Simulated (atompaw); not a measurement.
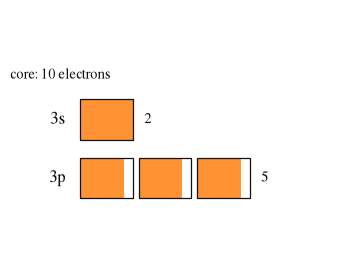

*The valence shells of the reference configuration: a box for each of the 2l + 1 orbitals, shaded by the share of the shell that is filled, with the electron count at the right.*

Pseudopotential generation, with input and output: Cl

- system: chlorine (Cl, Z = 17), core [Ne], reference valence 3s2 3p5, valence charge 7.
- method: PAW (atompaw) potential, PBEsol, scalar-relativistic, made with atompaw 4.2.0.5

**Input file**
```
Cl 17
GGA-PBESOL scalarrelativistic loggrid 1500 logderivrange -4 5 226
3 3 0 0 0 0
3 1 5
0 0 0
c
c
v
c
v
2
1.60 1.55 1.40 1.10
y
-0.45
n
y
-0.25
n
y
0.25
y
1.2
n
custom rrkj gramschmidtortho besselshape
3 1 ultrasoft
1.60
1.20
1.60
1.60
1.50
1.60
```

The lines that ask for output files, and the closing END, are left off the end of the input.

Hardware: 1 CPU thread, shared host.

Run as:
```bash
atompaw < Cl.input > Cl.log
```

**Log**
```
 Completed calculations for Cl (AE)

 Exchange-correlation type: GGA, Perdew-Burke-Ernzerhof modified (PBEsol)

 Radial integration grid is logarithmic
 r0 =   4.7245608E-04 h =   8.0317534E-03   n =      1500 rmax =   8.0000000E+01

 Scalar relativistic calculation

 AEatom converged in  29 iterations
   nz     =  17.00
   delta  =       1.255897995028E-17

 All Electron Orbital energies:
  n  l      occupancy      energy
  1  0      2.0000000E+00 -2.0188776E+02
  2  0      2.0000000E+00 -1.8535699E+01
  3  0      2.0000000E+00 -1.5154236E+00
  2  1      6.0000000E+00 -1.4069107E+01
  3  1      5.0000000E+00 -6.2926537E-01

 Total energy
   Total                    :     -921.48166653106068

 ---
 Completed calculations for Cl (SC)

 Exchange-correlation type: GGA, Perdew-Burke-Ernzerhof modified (PBEsol)

 Radial integration grid is logarithmic
 r0 =   4.7245608E-04 h =   8.0317534E-03   n =      1500 rmax =   8.0000000E+01

 Scalar relativistic calculation

 SCatom converged in   1 iterations
   nz     =  17.00
   delta  =       1.560690612449E-17

 Valence Electron Orbital energies:
  n  l      occupancy      energy
   3  0      2.0000000E+00 -1.5154236E+00
   3  1      5.0000000E+00 -6.2926537E-01

 Total energy
   Total                    :     -921.48166653037481
   Valence                  :      -77.77498374840266

 PAW parameters:
       lmax =            2
         rc =    1.6004318287361394
        irc =         1013
   rc_shape =    1.5498169608639323
    rc_vloc =    1.4073731453271225
    rc_core =    1.1059236616428076
   Vloc: Non norm-conserving form with l= 3;e=   1.0000E+00
   Projector type: RRKJ pseudization + Gram-Schmidt ortho.
   Bessel compensation charge shape zeroed at   1.5498E+00

 Number of basis functions     6
 No.   n  nodes  l      Energy         Cp coeff         Occ
  1    3    2    0   -0.1515424E+01  0.1000000E+01  0.2000000E+01
  2  999    3    0   -0.4500000E+00 -0.4494563E-01  0.0000000E+00
  3    3    1    1   -0.6292654E+00  0.1000000E+01  0.5000000E+01
  4  999    2    1   -0.2500000E+00  0.8507991E-03  0.0000000E+00
  5  999    0    2    0.2500000E+00  0.1000000E+01  0.0000000E+00
  6  999    1    2    0.1200000E+01 -0.2103362E-01  0.0000000E+00

 Eigenvalues of overlap operator (in the basis of projectors):
    1        7.00630246E-02
    2        6.38259776E-01
    3        2.50365180E+00
    4        2.74386289E+00
    5        3.59061432E+00
    6        5.97321831E+02

 Orbital leakage outside PAW augmentation regions
   orb  is_core?  %out_of_sphere
   1 0    T           0.00
   2 0    T           0.01
   3 0    F          40.07
   2 1    T           0.02
   3 1    F          55.92

 Summary of PAW energies
   Total valence energy     :    -77.77503728712676
   Smooth energy            :     26.71714632576649
   One center               :   -104.49218361289326
   Smooth kinetic           :     12.48964788932142
   Vloc energy              :     -0.17012224357113
   Smooth exch-corr         :     -7.84909495357802
   One-center xc            :    -46.86797601483962
```

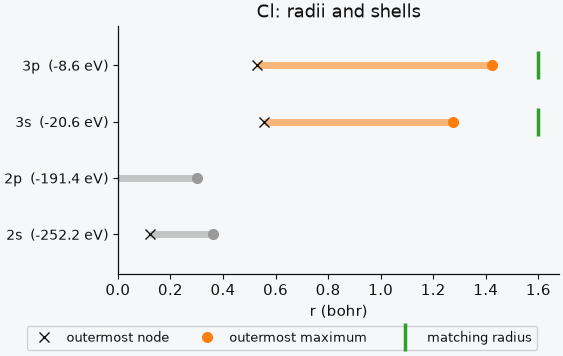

*Outer shells of the all-electron reference atom: each bar runs from the outermost node (or the nucleus) to the outermost maximum of u(r); the tick is the radius chosen for the pseudo-wave. Shells without a tick have no pseudo-wave of their own. Levels, nodes and maxima are from ld1.x, scalar-relativistic.*

- Radii against the shells: 3s: 1.60 bohr, outside the maximum; 3p: 1.60 bohr, outside the maximum.

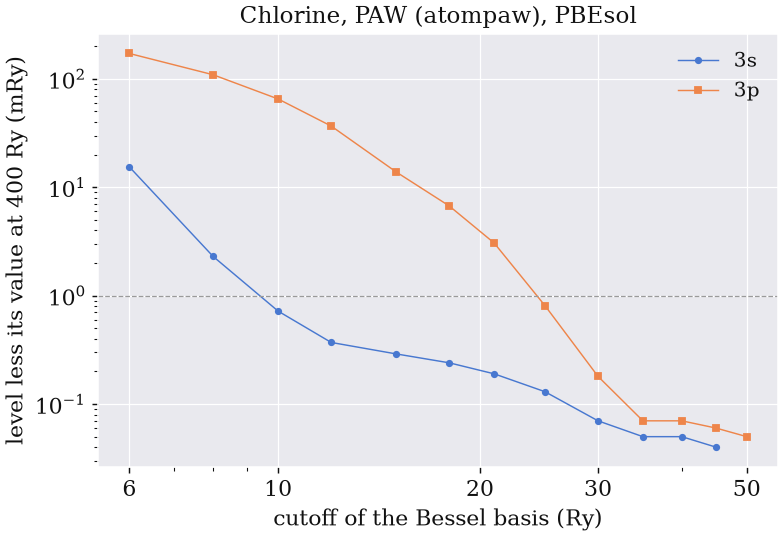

*The pseudo-atom Hamiltonian at the reference potential is diagonalised in spherical Bessel functions (20 bohr box) up to the cutoff. Curves: distance of each valence level from its value at 400 Ry.*

- Hardest occupied shell: 3p: its level needs 25 Ry to come within 1 mRy, against 10 Ry for 3s.
- Cutoffs from which each level stays within 1 mRy: 3s: 10 Ry; 3p: 25 Ry.
- Cutoffs for 10 and 1 mRy in the occupation-weighted sum of levels: 25 Ry and 35 Ry, on the ladder of cutoffs that was run.

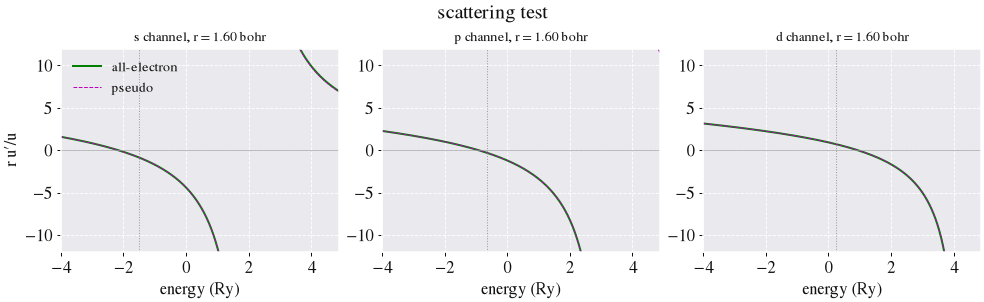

*Logarithmic derivatives r u′/u at the test radius against energy, all-electron atom (solid) and pseudo-atom (dashed). Here u = r R(r). The dotted line marks the reference energy of the channel.*

- Zeros of the logarithmic derivative: s: all-electron -2.2 Ry, pseudo -2.2 Ry; p: all-electron -0.9 Ry, pseudo -0.9 Ry; d: all-electron 0.9 Ry, pseudo 0.9 Ry.
- Ghost states: the plot shows none: pseudo and all-electron curves have the same branches in all channels drawn. The separate test gives: no ghost state below the valence levels in the s, p, d, f channels.

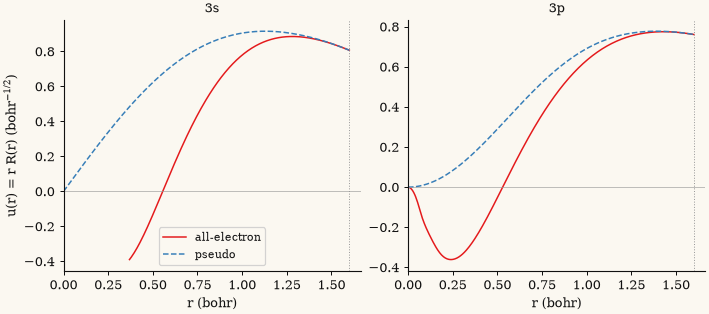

*All-electron valence functions (solid) with their pseudo partners (dashed). Dotted lines mark the matching radii. The innermost oscillations of some all-electron curves aren't drawn.*

Pseudo-waves: 3s has no node; 3p has no node.

**Summary**

- outcome: generated
- cutoffs needed: 25 Ry and 35 Ry (the cutoffs, on a coarse ladder, from which the occupation-weighted sum of valence levels, in a spherical-Bessel basis at the reference potential, stays within 10 and 1 mRy of its value at 400 Ry); ghost states and empty shells don't enter this sum
- ghost test: no ghost state below the valence levels in the s, p, d, f channels (spherical-Bessel basis up to 400 Ry, 20 bohr box)
- lowest eigenvalue of the overlap operator S in a Bessel basis (separate test): 0.038 (s channel)
- overlap eigenvalues printed by atompaw (projector basis): 0.0701, 0.638, 2.5, 2.74, 3.59, 597
- share of each valence orbital outside the PAW sphere: 3s 40 %, 3p 56 %
- range over which the phases arctan(r u′/u) at the test radius agree within 0.05 rad (a looser test near the poles than one of phase shifts): s: over the whole range computed; p: over the whole range computed; d: over the whole range computed
- valence energy, all-electron and PAW: −77.7750 and −77.7750 Ry
- wall time: 3.2 s

**Remarks**

The overlap operator is close to singular, which makes the set fragile in plane-wave runs.
